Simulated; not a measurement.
# Layer-resolved density of states of Se/Rh(111)

The density of states of Se/Rh(111), projected onto the atoms of each layer (PBE, 6 × 6 k-points in the plane). Symbols along the top name the layers, the dashed line is the Fermi level. The brightest or darkest 1 % of values share one colour.

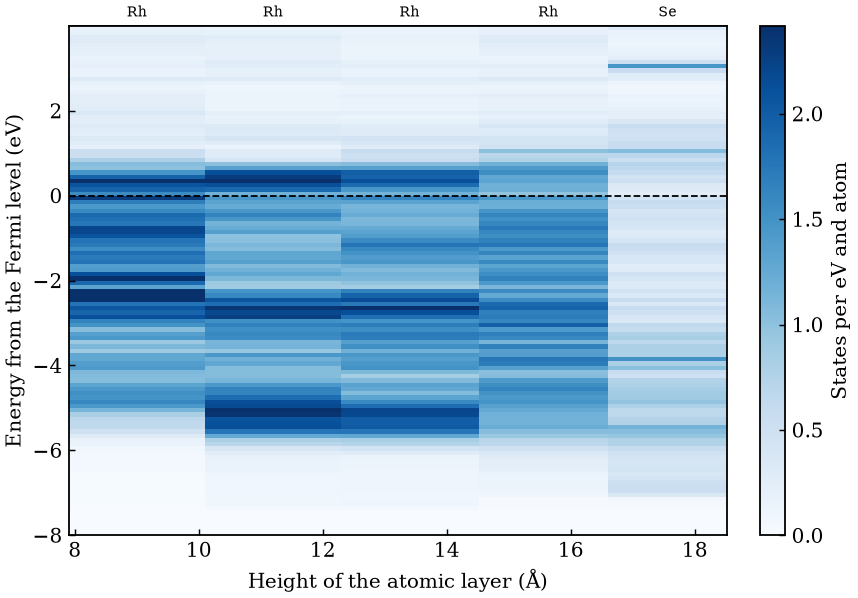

Within 1 eV of the Fermi level the Rh layer at 9.0 Å has the most states, 1.69 per eV and atom, and the Se layer at 17.6 Å the fewest, 0.48. There is one Se atom to 12.5 Å² of surface. Se sits on the upper face alone, in fcc hollows; whether it would rather sit elsewhere isn't told here. The lower face is bare.

Unless a measurement is named, the values are calculated.

Run time: 4.5 min on 4 threads of Arm Neoverse V1, shared host (relaxation of atoms and DOS, PBE, Rh8Se, 18 atoms, k-mesh 6×6×1, cutoff 420 eV).
